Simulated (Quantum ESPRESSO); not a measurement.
# 2H-MoSe2, 1 layer: a series in biaxial strain, part 4 of 7

Wanted: a table for 2H-MoSe2, 1 layer against biaxial strain, and what can be fitted to it.

Quantum ESPRESSO 7.5; plane-wave DFT, PBE, GBRV ultrasoft pseudopotentials.

So far. Step 3 (Relaxation with pw.x, -4 %): The relaxation lowers the energy by 14 meV an atom. Step 6 (Band structure, -4 %): Along this path the valence top lies at K and the conduction bottom between K and Γ.

### Step 7. Ground state, -4 %

Level of this step: plane-wave DFT, PBE, PseudoDojo fully relativistic norm-conserving pseudopotentials (Quantum ESPRESSO 7.5).

The input, m0.soc.in:

```
&control
  prefix = 'm0.soc'
  outdir = './out'
  pseudo_dir = './pseudo'
  calculation = 'scf'
  tprnfor = .true.
/
&system
  ibrav = 0
  nat = 3
  ntyp = 2
  ecutwfc = 78
  ecutrho = 312
  occupations = 'smearing'
  smearing = 'fd'
  degauss = 0.002
  noncolin = .true.
  lspinorb = .true.
  nbnd = 52
/
&electrons
  conv_thr = 1e-07
  mixing_beta = 0.4
  electron_maxstep = 120
  mixing_mode = 'plain'
/
ATOMIC_SPECIES
  Se  78.9710  Se.dojo-fr-pbe-0.4-standard.upf
  Mo  95.9500  Mo.dojo-fr-pbe-0.4-standard.upf
CELL_PARAMETERS angstrom
  3.18560168544000 0.00000000000000 0.00000000000000
  -1.59280084224000 2.75881198560000 0.00000000000000
  0.00000000000000 0.00000000000000 18.53106367400000
ATOMIC_POSITIONS crystal
  Se  0.333333333300 0.666666666700 0.407298071600
  Mo  0.000000000000 0.000000000000 0.500000000000
  Se  0.333333333300 0.666666666700 0.592701928400
K_POINTS automatic
  6 6 1 0 0 0
```

The run is started by

```
> OMP_NUM_THREADS=1 mpirun -n 4 pw.x -nk 2 -in m0.soc.in > m0.soc.out
```

Output:

```text
[banner, memory and clock lines left out]
Program PWSCF v.7.5 starts
[citation notice left out]

[...]
Message from routine setup:
[...]
bravais-lattice index     =            0
     lattice parameter (alat)  =       6.0199  a.u.
     unit-cell volume          =    1099.0325 (a.u.)^3
     number of atoms/cell      =            3
     number of atomic types    =            2
     number of electrons       =        46.00
     number of Kohn-Sham states=           52
     kinetic-energy cutoff     =      78.0000  Ry
     charge density cutoff     =     312.0000  Ry
     scf convergence threshold =      1.0E-07
     mixing beta               =       0.4000
     number of iterations used =            8  plain     mixing
     Exchange-correlation= PBE
                           (   1   4   3   4   0   0   0)
     Non magnetic calculation with spin-orbit

[...]
PseudoPot. # 1 for Se read from file:
     ./pseudo/Se.dojo-fr-pbe-0.4-standard.upf
     Pseudo is Norm-conserving + core correction, Zval = 16.0
     Generated using ONCVPSP code by D. R. Hamann
     Using radial grid of 1214 points, 10 beta functions with:
                l(1) =   0
                l(2) =   0
                l(3) =   1
                l(4) =   1
                l(5) =   1
                l(6) =   1
                l(7) =   2
                l(8) =   2
                l(9) =   2
               l(10) =   2

     PseudoPot. # 2 for Mo read from file:
     ./pseudo/Mo.dojo-fr-pbe-0.4-standard.upf
     Pseudo is Norm-conserving + core correction, Zval = 14.0
     Generated using ONCVPSP code by D. R. Hamann
     Using radial grid of 1640 points, 10 beta functions with:
                l(1) =   0
                l(2) =   0
                l(3) =   1
                l(4) =   1
                l(5) =   1
                l(6) =   1
                l(7) =   2
                l(8) =   2
                l(9) =   2
               l(10) =   2

     atomic species   valence    mass     pseudopotential
     Se               16.00    78.97100     Se( 1.00)
     Mo               14.00    95.95000     Mo( 1.00)

     12 Sym. Ops. (no inversion) found

[...]
number of k points=     7  Fermi-Dirac smearing, width (Ry)=  0.0020
[...]
Dense  grid:   102173 G-vectors     FFT dimensions: (  36,  36, 200)

     Initial potential from superposition of free atoms

     starting charge      45.9984, renormalised to      46.0000

     negative rho (up, down):  2.415E-05 0.000E+00
     Starting wfcs are   56 randomized atomic wfcs

     per-process dynamical memory:   112.9 Mb

     Self-consistent Calculation

     iteration #  1     ecut=    78.00 Ry     beta= 0.40
     Davidson diagonalization with overlap
     ethr =  1.00E-02,  avg # of iterations =  2.1

     Threshold (ethr) on eigenvalues was too large:
     Diagonalizing with lowered threshold

     Davidson diagonalization with overlap
     ethr =  4.96E-04,  avg # of iterations =  2.4

     negative rho (up, down):  8.677E-06 0.000E+00

     total energy              =    -625.47910031 Ry
     estimated scf accuracy    <       0.24412825 Ry

     iteration #  2     ecut=    78.00 Ry     beta= 0.40
[...]
negative rho (up, down):  6.548E-06 0.000E+00

[...]
total energy              =    -625.47834715 Ry
     estimated scf accuracy    <       0.40816539 Ry

     iteration #  3     ecut=    78.00 Ry     beta= 0.40
[...]
negative rho (up, down):  2.159E-06 0.000E+00

[...]
total energy              =    -625.53928501 Ry
     estimated scf accuracy    <       0.02297549 Ry

     iteration #  4     ecut=    78.00 Ry     beta= 0.40
[...]
negative rho (up, down):  1.370E-07 0.000E+00

[...]
total energy              =    -625.54039407 Ry
     estimated scf accuracy    <       0.00298774 Ry

     iteration #  5     ecut=    78.00 Ry     beta= 0.40
[...]
total energy              =    -625.54086762 Ry
     estimated scf accuracy    <       0.00061219 Ry

     iteration #  6     ecut=    78.00 Ry     beta= 0.40
[...]
total energy              =    -625.54099116 Ry
     estimated scf accuracy    <       0.00009975 Ry

     iteration #  7     ecut=    78.00 Ry     beta= 0.40
[...]
total energy              =    -625.54100462 Ry
     estimated scf accuracy    <       0.00000133 Ry

     iteration #  8     ecut=    78.00 Ry     beta= 0.40
[...]
total energy              =    -625.54100573 Ry
     estimated scf accuracy    <       0.00000070 Ry

     iteration #  9     ecut=    78.00 Ry     beta= 0.40
[...]
End of self-consistent calculation

          k = 0.0000 0.0000 0.0000 ( 12861 PWs)   bands (ev):

   -59.2869 -59.2869 -46.5915 -46.5915 -46.5913 -46.5913 -46.5454 -46.5454
   -46.5454 -46.5454 -45.7074 -45.7074 -45.7072 -45.7072 -45.6683 -45.6683
   -45.6676 -45.6676 -45.6482 -45.6482 -45.6477 -45.6477 -35.0368 -35.0368
   -32.6368 -32.6368 -32.4182 -32.4182 -13.1473 -13.1473 -12.2017 -12.2017
    -4.2723  -4.2723  -0.9337  -0.9337  -0.4613  -0.4613  -0.4124  -0.4124
     0.4463   0.4463   0.6950   0.6950   0.7569   0.7569   4.4842   4.4842
     4.6663   4.6663   4.7712   4.7712

          k = 0.0000 0.1925 0.0000 ( 12823 PWs)   bands (ev):

   -59.2778 -59.2778 -46.5908 -46.5908 -46.5908 -46.5908 -46.5455 -46.5455
   -46.5451 -46.5451 -45.7065 -45.7065 -45.7063 -45.7063 -45.6684 -45.6684
   -45.6680 -45.6680 -45.6481 -45.6481 -45.6472 -45.6472 -35.0599 -35.0599
   -32.6494 -32.6494 -32.4760 -32.4760 -12.7228 -12.7228 -11.9481 -11.9481
    -3.7777  -3.7777  -1.5533  -1.5533  -1.3882  -1.3882  -0.0453  -0.0453
    -0.0074  -0.0074   0.3741   0.3741   0.6705   0.6705   3.4388   3.4388
     3.9434   3.9434   4.2552   4.2552

[...]
the Fermi energy is     2.1360 ev

!    total energy              =    -625.54100583 Ry
     estimated scf accuracy    <       0.00000003 Ry
     smearing contrib. (-TS)   =      -0.00000000 Ry
     internal energy E=F+TS    =    -625.54100583 Ry

     The total energy is F=E-TS. E is the sum of the following terms:
     one-electron contribution =   -2806.04934483 Ry
     hartree contribution      =    1399.86324339 Ry
     xc contribution           =    -117.59488898 Ry
     ewald contribution        =     898.23998459 Ry

     convergence has been achieved in   9 iterations

     Forces acting on atoms (cartesian axes, Ry/au):

     atom    1 type  1   force =     0.00000000    0.00000000   -0.00202579
     atom    2 type  2   force =     0.00000000    0.00000000    0.00000000
     atom    3 type  1   force =     0.00000000    0.00000000    0.00202579

     Total force =     0.002865     Total SCF correction =     0.000593
     SCF correction compared to forces is large: reduce conv_thr to get better values

[...]
```

Wall time 56 s (4 MPI ranks of Arm Neoverse V1, shared host); peak memory 0.83 GiB; 3.8 min of CPU time.

This step gave:

```
free energy                          : -8510.9190 eV
Fermi energy                         : 2.136 eV
valence top, on the run's zero       : 1.537 eV
conduction bottom, on the run's zero : 2.848 eV
gap by band count                    : 1.311 eV
```

### Step 8. Bands along a path, -4 %

The input, m0.soc.bands.in:

```
&control
  prefix = 'm0.soc.bands'
  outdir = './out'
  pseudo_dir = './pseudo'
  calculation = 'bands'
/
&system
  ibrav = 0
  nat = 3
  ntyp = 2
  ecutwfc = 78
  ecutrho = 312
  occupations = 'smearing'
  smearing = 'fd'
  degauss = 0.002
  noncolin = .true.
  lspinorb = .true.
  nbnd = 52
/
&electrons
  conv_thr = 1e-07
  mixing_beta = 0.4
  electron_maxstep = 120
  mixing_mode = 'plain'
/
ATOMIC_SPECIES
  Se  78.9710  Se.dojo-fr-pbe-0.4-standard.upf
  Mo  95.9500  Mo.dojo-fr-pbe-0.4-standard.upf
CELL_PARAMETERS angstrom
  3.18560168544000 0.00000000000000 0.00000000000000
  -1.59280084224000 2.75881198560000 0.00000000000000
  0.00000000000000 0.00000000000000 18.53106367400000
ATOMIC_POSITIONS crystal
  Se  0.333333333300 0.666666666700 0.407298071600
  Mo  0.000000000000 0.000000000000 0.500000000000
  Se  0.333333333300 0.666666666700 0.592701928400
K_POINTS crystal_b
4
  0.0000000000 0.0000000000 0.0000000000 10
  0.5000000000 0.0000000000 0.0000000000 10
  0.3333333333 0.3333333333 0.0000000000 10
  0.0000000000 0.0000000000 0.0000000000 1
```

The run is started by

```
> cp -r out/m0.soc.save out/m0.soc.bands.save
> cp out/m0.soc.xml out/m0.soc.bands.xml
> OMP_NUM_THREADS=1 mpirun -n 4 pw.x -nk 4 -in m0.soc.bands.in > m0.soc.bands.out
```

Output:

```text
[banner, memory and clock lines left out]
Program PWSCF v.7.5 starts
[citation notice left out]

[...]
Message from routine setup:
[...]
bravais-lattice index     =            0
     lattice parameter (alat)  =       6.0199  a.u.
     unit-cell volume          =    1099.0325 (a.u.)^3
     number of atoms/cell      =            3
     number of atomic types    =            2
     number of electrons       =        46.00
     number of Kohn-Sham states=           52
     kinetic-energy cutoff     =      78.0000  Ry
     charge density cutoff     =     312.0000  Ry
     Exchange-correlation= PBE
                           (   1   4   3   4   0   0   0)
     Non magnetic calculation with spin-orbit

[...]
PseudoPot. # 1 for Se read from file:
     ./pseudo/Se.dojo-fr-pbe-0.4-standard.upf
     Pseudo is Norm-conserving + core correction, Zval = 16.0
     Generated using ONCVPSP code by D. R. Hamann
     Using radial grid of 1214 points, 10 beta functions with:
                l(1) =   0
                l(2) =   0
                l(3) =   1
                l(4) =   1
                l(5) =   1
                l(6) =   1
                l(7) =   2
                l(8) =   2
                l(9) =   2
               l(10) =   2

     PseudoPot. # 2 for Mo read from file:
     ./pseudo/Mo.dojo-fr-pbe-0.4-standard.upf
     Pseudo is Norm-conserving + core correction, Zval = 14.0
     Generated using ONCVPSP code by D. R. Hamann
     Using radial grid of 1640 points, 10 beta functions with:
                l(1) =   0
                l(2) =   0
                l(3) =   1
                l(4) =   1
                l(5) =   1
                l(6) =   1
                l(7) =   2
                l(8) =   2
                l(9) =   2
               l(10) =   2

     atomic species   valence    mass     pseudopotential
     Se               16.00    78.97100     Se( 1.00)
     Mo               14.00    95.95000     Mo( 1.00)

     12 Sym. Ops. (no inversion) found

[...]
number of k points=    31  Fermi-Dirac smearing, width (Ry)=  0.0020
[...]
Dense  grid:   102173 G-vectors     FFT dimensions: (  36,  36, 200)

     The potential is recalculated from file :
     ./out/m0.soc.bands.save/charge-density

     Starting wfcs are   56 randomized atomic wfcs

     Band Structure Calculation
     Davidson diagonalization with overlap

     ethr =  2.17E-10,  avg # of iterations = 34.6

     End of band structure calculation

          k = 0.0000 0.0000 0.0000 ( 12861 PWs)   bands (ev):

   -59.2906 -59.2906 -46.5914 -46.5914 -46.5912 -46.5912 -46.5453 -46.5453
   -46.5452 -46.5452 -45.7072 -45.7072 -45.7070 -45.7070 -45.6682 -45.6682
   -45.6675 -45.6675 -45.6481 -45.6481 -45.6475 -45.6475 -35.0403 -35.0403
   -32.6402 -32.6402 -32.4218 -32.4218 -13.1480 -13.1480 -12.2021 -12.2021
    -4.2736  -4.2736  -0.9343  -0.9343  -0.4638  -0.4638  -0.4146  -0.4146
     0.4443   0.4443   0.6929   0.6929   0.7551   0.7551   4.4830   4.4830
     4.6653   4.6653   4.7701   4.7701

          k = 0.0500 0.0289 0.0000 ( 12871 PWs)   bands (ev):

   -59.2897 -59.2897 -46.5913 -46.5913 -46.5911 -46.5911 -46.5453 -46.5453
   -46.5452 -46.5452 -45.7071 -45.7071 -45.7069 -45.7069 -45.6682 -45.6682
   -45.6675 -45.6675 -45.6481 -45.6481 -45.6475 -45.6475 -35.0425 -35.0425
   -32.6412 -32.6412 -32.4278 -32.4278 -13.1083 -13.1083 -12.1785 -12.1785
    -4.2244  -4.2244  -0.9999  -0.9999  -0.5444  -0.5444  -0.3987  -0.3987
     0.4212   0.4212   0.6611   0.6611   0.7552   0.7552   4.4187   4.4187
     4.5089   4.5089   4.7399   4.7399

[...]
```

It took 2.4 min on 4 MPI ranks; peak memory 0.89 GiB.

Read from the output:

* valence top, on the run's zero: 1.535 eV
* conduction bottom, on the run's zero: 2.846 eV

Band numbers count within the set of bands kept for display. Electronic bands along the path, in eV, zero at the highest filled level of the SCF mesh; v1 is the highest filled band, c1 the lowest empty one:

| point | v4 | v3 | v2 | v1 | c1 | c2 | c3 | c4 |
| --- | --- | --- | --- | --- | --- | --- | --- | --- |
| Γ | -0.84 | -0.84 | -0.78 | -0.78 | 2.95 | 2.95 | 3.13 | 3.13 |
| M | -0.93 | -0.93 | -0.41 | -0.41 | 2.19 | 2.19 | 2.42 | 2.42 |
| K | -2.53 | -2.50 | -0.18 | 0.00 | 1.78 | 1.80 | 2.19 | 2.21 |
| Γ | -0.84 | -0.84 | -0.78 | -0.78 | 2.95 | 2.95 | 3.13 | 3.13 |

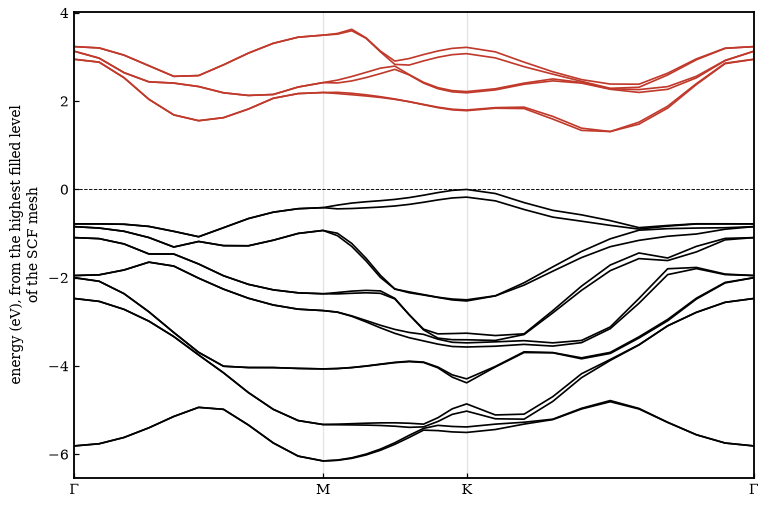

Electronic bands along the path; lines of filled and empty bands in two colours.

Along this path the valence top lies at K and the conduction bottom between K and Γ.

(Part 4 of 7 ends here.)

[Logs are printed without paths, hosts, clocks, repeated set-up lines and the standing remarks that a program may print on its own settings, such as how far it seeks lower states.]

[Hosts, paths, dates, database ids (printed as entryN), source tags and the programs' standing remarks are cut or masked in the printed files.]

[Maps of the electrostatic potential energy from the unnamed code leave out the sawtooth potential of an applied field or a dipole correction, so their vacuum need not be flat; planar profiles and work functions include it.]
